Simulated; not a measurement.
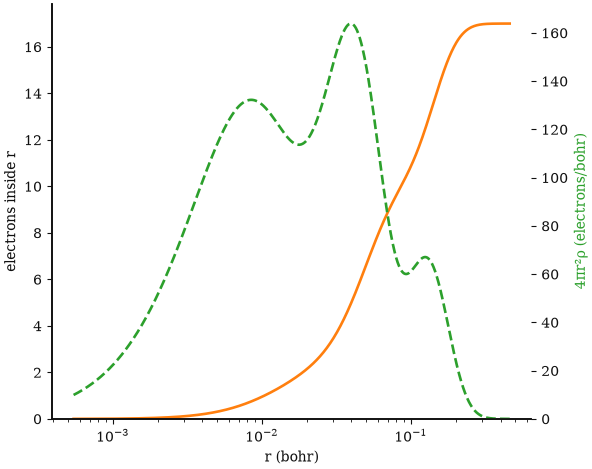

The uranium ion U⁷⁵⁺ in the configuration [Ne] 3s2 3p5 (high spin). Level of theory: scalar-relativistic Kohn-Sham, BLYP, spin-polarised, spherical densities, point nucleus. Computed with the in-house radial solver.

The plot shows the number of electrons inside radius r (solid) and the radial density 4πr²ρ (dashed).

> What does the plot show?

The count levels off at 17 electrons. Half of them lie within 0.0658 bohr, 90 % within 0.174 bohr and 99 % within 0.253 bohr. The radial density has minima at 0.0178 and 0.0930 bohr, where the count stands at 1.9 and 10.4; these part the shells that the density resolves.

The run behind this needed 0.11 s of wall time on one thread (processor not recorded).
